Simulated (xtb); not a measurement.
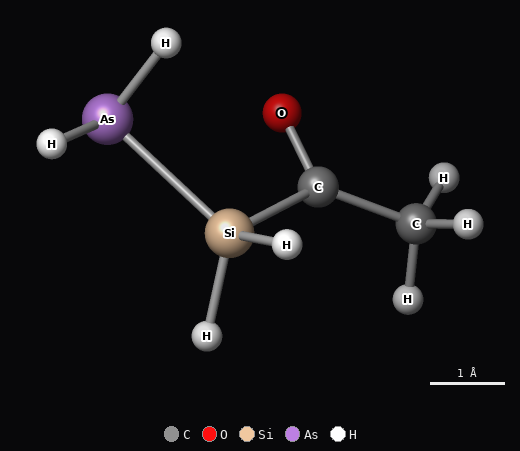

**Figure 1.** The structure (ball-and-stick view, seen at a tilt). Bond lengths as drawn: As–H 1.49 to 1.50 Å, As–Si 2.29 Å, C–C 1.51 Å, C–H 1.09 Å, C–O 1.23 Å, C–Si 1.93 Å and H–Si 1.46 Å.

# C₂H₇AsOSi: frequency calculation (part 1 of 2)

The run: frequency calculation of C₂H₇AsOSi, SMILES CC(=O)[SiH2][AsH2]. Method and program: GFN1-xTB (xtb 6.7.1).

The geometry was optimised with GFN1-xTB.

## Input file (struc.tmol)
```
$coord
     -2.168819775972      1.443335019467      3.167369957485  c
     -0.577670379037     -0.109736396057      1.385755064449  c
      0.559358932889     -1.964842738080      2.205915099798  o
      0.148778137792      0.192563092099     -2.179799084756  si
      2.611752682323     -3.344097144660     -2.587961030414  as
     -4.106866197604      1.489784487610      2.470457859985  h
     -1.459529972355      3.377564194327      3.181618492465  h
     -2.121690006424      0.662273417636      5.071514692442  h
      1.025818929492      2.778294245686     -2.621314696513  h
     -2.273283836141      0.246155724994     -3.511829235482  h
      4.798071322209     -2.026561193310     -1.398189462349  h
      3.564099060089     -2.744732709713     -5.183499862587  h
$end
```

## File xcontrol
```
$chrg 0
$spin 0
$hess
   sccacc=3
$end
```

Hardware: 1 thread of Intel Xeon @ 2.50GHz (Skylake/Cascade Lake), 189 GiB of memory available, shared host.

Launched with:
```bash
xtb struc.tmol -I xcontrol --gfn1 --hess --parallel 1 > xtb.out
```

## Output
```
* xtb version 6.7.1
   ID    Z sym.   atoms
    1    6 c      1, 2
    2    8 o      3
    3   14 si     4
    4   33 as     5
    5    1 h      6-12

           -------------------------------------------------
          |                Calculation Setup                |
           -------------------------------------------------

          program call               : xtb struc.tmol -I xcontrol --gfn1 --hess --parallel 1
          coordinate file            : struc.tmol
          omp threads                :                     1

########################################################################
[WARNING] Please study the warnings concerning your input carefully
-1- prog_main_parseArguments: The use of '--gfn1' is discouraged, please use '--gfn 1' next time
########################################################################

           -------------------------------------------------
          |                 G F N 1 - x T B                 |
           -------------------------------------------------

      * Hamiltonian:
        H0-scaling (s, p, d)           1.850000    2.250000    2.000000
        zeta-weighting                 0.000000
      * Dispersion:
        s8                             2.400000
        a1                             0.630000
        a2                             5.000000
        s9                             0.000000
      * Repulsion:
        kExp                           1.500000
        rExp                           1.000000
      * Coulomb:
        alpha                          2.000000
        third order                    atomic
        anisotropic                    false
      * Halogen bond correction:
        rad-scale                      1.300000
        damping                        0.440000

          ...................................................
          :                      SETUP                      :
          :.................................................:
          :  # basis functions                  46          :
          :  # atomic orbitals                  44          :
          :  # shells                           26          :
          :  # electrons                        30          :
          :  # halogen bonds                     0          :
          :  max. iterations                   250          :
          :  Hamiltonian                  GFN1-xTB          :
          :  restarted?                      false          :
          :  GBSA solvation                  false          :
          :  PC potential                    false          :
          :  electronic temp.          300.0000000     K    :
          :  accuracy                    1.0000000          :
          :  -> integral cutoff          0.2500000E+02      :
          :  -> integral neglect         0.1000000E-07      :
          :  -> SCF convergence          0.1000000E-05 Eh   :
          :  -> wf. convergence          0.2000000E-04 e    :
          :  Broyden damping             0.4000000          :
          :  net charge                          0          :
          :  unpaired electrons                  0          :
          ...................................................

 iter      E             dE          RMSdq      gap      omega  full diag
   1    -16.9576113 -0.169576E+02  0.628E+00    3.28       0.0  T
   2    -17.0263046 -0.686933E-01  0.393E+00    2.79       1.0  T
   3    -16.9559168  0.703878E-01  0.236E+00    1.98       1.0  T
   4    -16.9874701 -0.315533E-01  0.146E+00    2.98       1.0  T
   5    -17.0486545 -0.611844E-01  0.107E-01    2.63       1.0  T
   6    -17.0487438 -0.892360E-04  0.212E-02    2.67       1.4  T
   7    -17.0487473 -0.350548E-05  0.757E-03    2.67       3.8  T
   8    -17.0487476 -0.351137E-06  0.398E-03    2.67       7.3  T
   9    -17.0487478 -0.149681E-06  0.764E-04    2.67      37.8  T
  10    -17.0487478 -0.103096E-07  0.834E-05    2.67     346.0  T
  11    -17.0487478 -0.524238E-10  0.394E-05    2.67     732.5  T

   *** convergence criteria satisfied after 11 iterations ***

         #    Occupation            Energy/Eh            Energy/eV
      -------------------------------------------------------------
         1        2.0000           -0.7831576             -21.3108
       ...           ...                  ...                  ...
         9        2.0000           -0.5266768             -14.3316
        10        2.0000           -0.5076874             -13.8149
        11        2.0000           -0.4840795             -13.1725
        12        2.0000           -0.4726854             -12.8624
        13        2.0000           -0.4556274             -12.3983
        14        2.0000           -0.4189528             -11.4003
        15        2.0000           -0.4029854             -10.9658 (HOMO)
        16                         -0.3050463              -8.3007 (LUMO)
        17                         -0.2217376              -6.0338
        18                         -0.2022567              -5.5037
        19                         -0.1829400              -4.9781
        20                         -0.1581377              -4.3031
       ...                                ...                  ...
        44                          1.6245975              44.2075
      -------------------------------------------------------------
                  HL-Gap            0.0979391 Eh            2.6651 eV
             Fermi-level           -0.3540159 Eh           -9.6333 eV

 SCC (total)                   0 d,  0 h,  0 min,  0.017 sec
 SCC setup                      ...        0 min,  0.000 sec (  0.634%)
 Dispersion                     ...        0 min,  0.000 sec (  0.293%)
 classical contributions        ...        0 min,  0.000 sec (  0.133%)
 integral evaluation            ...        0 min,  0.004 sec ( 23.223%)
 iterations                     ...        0 min,  0.005 sec ( 29.471%)
 molecular gradient             ...        0 min,  0.008 sec ( 44.999%)
 printout                       ...        0 min,  0.000 sec (  1.164%)

         :::::::::::::::::::::::::::::::::::::::::::::::::::::
         ::                     SUMMARY                     ::
         :::::::::::::::::::::::::::::::::::::::::::::::::::::
         :: total energy             -16.909138221775 Eh    ::
         :: gradient norm              0.000040059657 Eh/a0 ::
         :: HOMO-LUMO gap              2.665057733433 eV    ::
         ::.................................................::
         :: SCC energy               -17.048747793748 Eh    ::
         :: -> electrostatic           0.044723642598 Eh    ::
         :: repulsion energy           0.144286770912 Eh    ::
         :: dispersion energy         -0.004677198939 Eh    ::
         :: halogen bond corr.         0.000000000000 Eh    ::
         :: add. restraining           0.000000000000 Eh    ::
         :: total charge               0.000000000000 e     ::
         :::::::::::::::::::::::::::::::::::::::::::::::::::::

           -------------------------------------------------
          |                Numerical Hessian                |
           -------------------------------------------------
step length          :   0.00500
SCC accuracy         :   3.00000
Hessian scale factor :   1.00000
frozen atoms in %    :   0.00000    0
RMS gradient         :   0.00004
estimated CPU  time      0.03 min

writing file <hessian>.

 projected vibrational frequencies (cm⁻¹)
eigval :       -0.00    -0.00    -0.00     0.00     0.00     0.00
eigval :       24.38    69.90   127.70   200.08   202.95   229.87
eigval :      365.24   400.61   420.39   567.33   604.86   616.13
eigval :      643.50   687.65   911.89   925.10   956.88  1029.75
eigval :     1158.50  1331.71  1431.03  1434.21  1656.36  2018.49
eigval :     2063.42  2118.00  2137.16  3022.76  3068.96  3083.34
           -------------------------------------------------
          |                Property Printout                |
           -------------------------------------------------

    * Orbital Energies and Occupations

         #    Occupation            Energy/Eh            Energy/eV
      -------------------------------------------------------------
         1        2.0000           -0.7831577             -21.3108
       ...           ...                  ...                  ...
         3        2.0000           -0.6642480             -18.0751
         4        2.0000           -0.6390107             -17.3884
         5        2.0000           -0.6065779             -16.5058
         6        2.0000           -0.5796530             -15.7732
         7        2.0000           -0.5681740             -15.4608
         8        2.0000           -0.5450300             -14.8310
         9        2.0000           -0.5266769             -14.3316
        10        2.0000           -0.5076877             -13.8149
        11        2.0000           -0.4840798             -13.1725
        12        2.0000           -0.4726854             -12.8624
        13        2.0000           -0.4556277             -12.3983
        14        2.0000           -0.4189529             -11.4003
        15        2.0000           -0.4029858             -10.9658 (HOMO)
        16                         -0.3050468              -8.3007 (LUMO)
        17                         -0.2217378              -6.0338
        18                         -0.2022570              -5.5037
        19                         -0.1829403              -4.9781
        20                         -0.1581380              -4.3032
        21                         -0.1381423              -3.7590
        22                         -0.1250422              -3.4026
        23                         -0.0891388              -2.4256
        24                         -0.0810754              -2.2062
        25                         -0.0806385              -2.1943
        26                         -0.0733441              -1.9958
       ...                                ...                  ...
        44                          1.6245974              44.2075
      -------------------------------------------------------------
                  HL-Gap            0.0979390 Eh            2.6651 eV
             Fermi-level           -0.3540163 Eh           -9.6333 eV
```
